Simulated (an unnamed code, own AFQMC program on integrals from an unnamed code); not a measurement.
# The selenium atom (triplet): AFQMC on the coupled-cluster ladder, 6-31G, part 2 of 2

unnamed code, Gaussian basis, and an in-house AFQMC program on its integrals; all values are calculated; 6-31G, frozen cores.

## (14) Phaseless AFQMC, CISD trial on UHF

It reads the integrals that the CCSD(T) run on this determinant wrote.

The run is started by

```sh
$ afqmc ham --method phaseless --trial cisd --walkers 4000 --populations 20 --least-time 60 --time-step 0.005 --steps-per-block 50 --equilibration-blocks 28 --max-blocks 4000 --target-error 9e-05 --factor-cut 1e-05 --start spin_pure --seed 4873 --release-times 0.24,0.5,1,1.5 --release-step 0.02 --release-every 3 --taylor-order 6
```

Log:

```text
orbitals 15  electrons 4 2  factors 90 of 195
reference energy -2399.47883676 Eh
CCSD correlation -0.02479337 Eh in 7 cycles, weight of the determinant in the CISD state 0.9858
energy of the start -2399.503630 Eh
 block  time / (1/Eh)  mean weight  energy / Eh
     1     0.250  1.0000  -2399.503634
     2     0.500  0.9999  -2399.503689
     3     0.750  1.0000  -2399.503738
     4     1.000  1.0000  -2399.503771
     5     1.250  1.0000  -2399.503805
     6     1.500  0.9999  -2399.503859
     7     1.750  1.0001  -2399.503889
     8     2.000  1.0000  -2399.503878
     9     2.250  0.9999  -2399.503880
    10     2.500  1.0001  -2399.503894
    11     2.750  0.9999  -2399.503938
    12     3.000  1.0000  -2399.503903
    13     3.250  1.0000  -2399.503899
    14     3.500  1.0000  -2399.503948
    15     3.750  1.0001  -2399.503909
    16     4.000  0.9999  -2399.503909
    17     4.250  0.9999  -2399.503894
    18     4.500  1.0001  -2399.503904
    19     4.750  1.0001  -2399.503922
    20     5.000  1.0000  -2399.503976
    21     5.250  0.9999  -2399.503929
    22     5.500  0.9999  -2399.503913
    23     5.750  1.0000  -2399.503925
    24     6.000  0.9999  -2399.503922
    25     6.250  1.0001  -2399.503913
    26     6.500  0.9999  -2399.503925
    27     6.750  1.0000  -2399.503938
    28     7.000  1.0001  -2399.503934
    29     7.250  0.9999  -2399.503909
    30     7.500  1.0000  -2399.503873
    31     7.750  1.0000  -2399.503866
    32     8.000  0.9999  -2399.503911
    33     8.250  1.0000  -2399.503893
    34     8.500  1.0000  -2399.503909
    35     8.750  0.9998  -2399.503899
    36     9.000  1.0000  -2399.503909
    37     9.250  1.0001  -2399.503946
    38     9.500  0.9998  -2399.503944
    39     9.750  1.0001  -2399.503948
    40    10.000  0.9999  -2399.503911
    41    10.250  0.9999  -2399.503904
    42    10.500  1.0000  -2399.503889
    43    10.750  1.0001  -2399.503849
    44    11.000  1.0000  -2399.503911
    45    11.250  1.0001  -2399.503928
    46    11.500  0.9999  -2399.503932
    47    11.750  0.9999  -2399.503895
    48    12.000  1.0001  -2399.503916
    49    12.250  1.0000  -2399.503920
    50    12.500  1.0001  -2399.503915
    51    12.750  1.0000  -2399.503895
    52    13.000  0.9998  -2399.503904
    53    13.250  1.0001  -2399.503898
    54    13.500  1.0000  -2399.503918
    55    13.750  0.9999  -2399.503916
    56    14.000  1.0001  -2399.503918
    57    14.250  1.0000  -2399.503905
    58    14.500  1.0000  -2399.503913
    59    14.750  1.0000  -2399.503904
    60    15.000  1.0000  -2399.503928
    61    15.250  1.0000  -2399.503942
    62    15.500  1.0000  -2399.503971
    63    15.750  1.0000  -2399.503936
    64    16.000  1.0001  -2399.503944
    65    16.250  1.0001  -2399.503965
    66    16.500  1.0001  -2399.503918
    67    16.750  0.9999  -2399.503916
    68    17.000  1.0001  -2399.503921
    69    17.250  1.0000  -2399.503936
    70    17.500  0.9999  -2399.503897
    71    17.750  0.9998  -2399.503941
    72    18.000  0.9998  -2399.503892
    73    18.250  0.9998  -2399.503900
    74    18.500  1.0001  -2399.503876
    75    18.750  1.0000  -2399.503874
    76    19.000  0.9999  -2399.503897
    77    19.250  1.0001  -2399.503885
    78    19.500  0.9998  -2399.503864
error from the spread of 20 populations
released: time / (1/Eh)  energy / Eh  error  mean overlap
  0.24  -2399.503911  0.000006  0.9996
  0.50  -2399.503910  0.000005  0.9998
  1.00  -2399.503910  0.000004  0.9992
  1.50  -2399.503912  0.000004  0.9994
energy -2399.503911 +/- 0.000009 Eh
```

Energy -65293.8277 ± 0.0002 eV. Caveats: constraint bias not in the error.

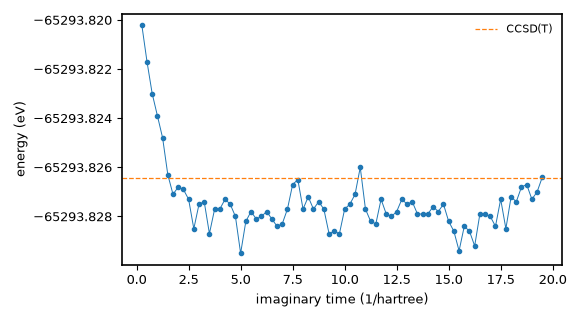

Block energies along the walk.

## (15) Phaseless AFQMC, single-determinant trial on UHF

It reads the integrals that the CCSD(T) run on this determinant wrote.

The run is started by

```sh
$ afqmc ham --method phaseless --trial hf --walkers 4000 --populations 20 --least-time 40 --time-step 0.005 --steps-per-block 20 --equilibration-blocks 112 --max-blocks 4000 --target-error 0.00045 --factor-cut 1e-05 --start spin_pure --seed 5582 --taylor-order 6
```

Log:

```text
orbitals 15  electrons 4 2  factors 90 of 195
reference energy -2399.47883676 Eh
CCSD correlation -0.02479337 Eh in 7 cycles, weight of the determinant in the CISD state 0.9858
energy of the start -2399.478849 Eh
 block  time / (1/Eh)  mean weight  energy / Eh
     1     0.100  1.0002  -2399.484528
     2     0.200  1.0002  -2399.488017
     3     0.300  1.0001  -2399.490761
     4     0.400  1.0001  -2399.492611
     5     0.500  1.0001  -2399.494329
     6     0.600  1.0002  -2399.495418
     7     0.700  1.0001  -2399.496504
     8     0.800  1.0002  -2399.497352
     9     0.900  1.0002  -2399.498343
    10     1.000  1.0001  -2399.499225
    13     1.300  0.9999  -2399.500581
    17     1.700  0.9999  -2399.502055
    21     2.100  1.0000  -2399.502814
    25     2.500  0.9999  -2399.503038
    29     2.900  0.9999  -2399.503286
    33     3.300  0.9999  -2399.503127
    37     3.700  0.9999  -2399.502843
    41     4.100  0.9999  -2399.503471
    45     4.500  1.0000  -2399.503478
    49     4.900  1.0000  -2399.504045
    53     5.300  1.0000  -2399.503504
    57     5.700  0.9999  -2399.503903
    61     6.100  1.0000  -2399.504089
    65     6.500  1.0000  -2399.504231
    69     6.900  0.9999  -2399.503912
    73     7.300  1.0000  -2399.503718
    77     7.700  1.0000  -2399.504156
    81     8.100  1.0000  -2399.503781
    85     8.500  1.0000  -2399.504051
    89     8.900  0.9999  -2399.504213
    93     9.300  1.0001  -2399.504347
    97     9.700  1.0000  -2399.504764
   101    10.100  0.9999  -2399.504125
   105    10.500  1.0001  -2399.504011
   109    10.900  0.9999  -2399.504068
   113    11.300  1.0000  -2399.504394
   117    11.700  1.0000  -2399.503905
   121    12.100  1.0001  -2399.502920
   125    12.500  1.0000  -2399.502657
   129    12.900  0.9999  -2399.503020
   133    13.300  1.0001  -2399.503592
   137    13.700  1.0000  -2399.503223
   141    14.100  0.9999  -2399.503502
   145    14.500  1.0000  -2399.504075
   149    14.900  0.9999  -2399.504386
   153    15.300  1.0000  -2399.503896
   157    15.700  1.0001  -2399.503576
   161    16.100  0.9999  -2399.503501
   165    16.500  0.9999  -2399.503837
   169    16.900  1.0001  -2399.503992
   173    17.300  1.0000  -2399.503372
   177    17.700  0.9998  -2399.503616
   181    18.100  1.0001  -2399.504222
   185    18.500  0.9998  -2399.504515
   189    18.900  1.0001  -2399.504000
error from the spread of 20 populations
energy -2399.503697 +/- 0.000145 Eh
```

Hardware: 1 × NVIDIA H100 80GB HBM3 with 2 threads of AMD EPYC 7R13 (Zen 3), shared host.

Energy -65293.8219 ± 0.0039 eV. Caveats: constraint bias not in the error.

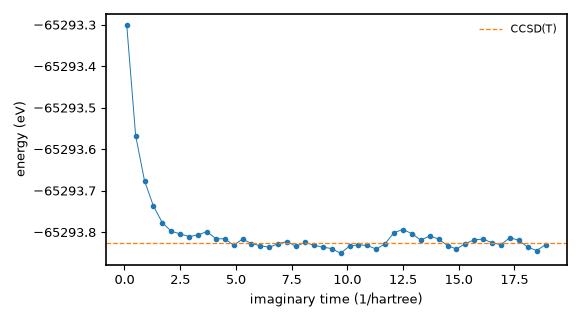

Block energies along the walk.

## (16) Free-projection AFQMC, CISD trial on UHF

It reads the integrals that the CCSD(T) run on this determinant wrote.

The run is started by

```sh
$ afqmc ham --method free --trial cisd --walkers 4000 --time-step 0.03 --max-blocks 4000 --target-error 0.00018 --factor-cut 1e-05 --seed 7060 --times 0,0.3,0.6,1.2,1.8,2.4,3.6,4.8,6 --taylor-order 8
```

Log:

```text
orbitals 15  electrons 4 2  factors 90 of 195
reference energy -2399.47883676 Eh
CCSD correlation -0.02479337 Eh in 7 cycles, weight of the determinant in the CISD state 0.9858
repeat  energy at the last time / Eh  error
    10  -2399.503910  0.000005
    20  -2399.503910  0.000004
    30  -2399.503909  0.000003
time / (1/Eh)  energy / Eh  error  mean overlap
  0.00  -2399.503632  0.000001  1.0144
  0.30  -2399.503793  0.000002  1.0144
  0.60  -2399.503851  0.000002  1.0144
  1.20  -2399.503896  0.000003  1.0150
  1.80  -2399.503906  0.000002  1.0149
  2.40  -2399.503909  0.000003  1.0154
  3.60  -2399.503910  0.000003  1.0165
  4.80  -2399.503912  0.000003  1.0170
  6.00  -2399.503911  0.000003  1.0171
energy -2399.503911 +/- 0.000003 Eh
```

Energy -65293.8277 ± 0.0001 eV. Caveats: remainder of the start not in the error.

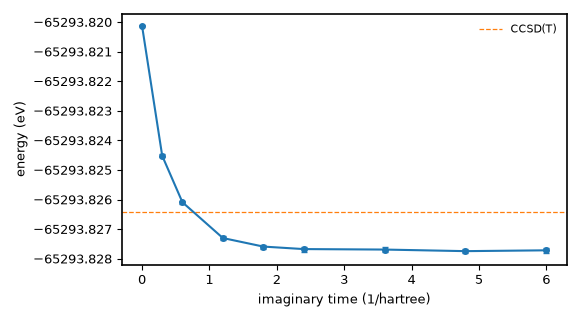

Energy against projection time, with error bars.

## (17) All levels side by side

The full CI on restricted orbitals is not used as the yardstick for these unrestricted rows.

On the UHF determinant, counted from CCSDTQ (a yardstick, not exact):

```csv
level,energy (eV),from CCSDTQ (meV),statistical error (meV)
HF,-65293.1454,+682.4,
MP2,-65293.6876,+140.2,
CCSD,-65293.8201,+7.7,
CCSD(T),-65293.8264,+1.3,
CCSDT(Q),-65293.8279,-0.1,
CCSDTQ,-65293.8278,0.0,
"Phaseless AFQMC, CISD trial, step 0.005, 4000 walkers",-65293.8277,+0.1,0.2
"Phaseless AFQMC, single-determinant trial, step 0.005, 4000 walkers",-65293.8219,+5.9,3.9
"Free-projection AFQMC, CISD trial, step 0.03, 4000 walkers",-65293.8277,+0.1,0.1
```

The functionals' totals stand on their own zeros and serve differences with other points: PBE -65328.159 eV; r2SCAN -65337.406 eV; PBE0 -65330.471 eV; B3LYP -65339.131 eV; wB97M-V -65334.657 eV; B2PLYP -65326.352 eV.

## (18) Outcome

What follows sums up all 2 parts.

| quantity | value |
| --- | --- |
| CCSD(T) on UHF from CCSDTQ | +1.3 meV |
| Phaseless AFQMC, CISD trial on UHF from CCSDTQ | +0.1 ± 0.2 meV |
| Phaseless AFQMC, single-determinant trial on UHF from CCSDTQ | +5.9 ± 3.9 meV |
| Free-projection AFQMC, CISD trial on UHF from CCSDTQ | +0.1 ± 0.1 meV |

On UHF the phaseless walk with the CISD trial lies +0.1 meV from CCSDTQ, within three error bars. Free projection has no constraint; at the last time it gives +0.1 ± 0.1 meV, and from a start that isn't spin pure other spins can mix in. Error bars are statistical and leave out the constraint, the time step and what remains of the start.
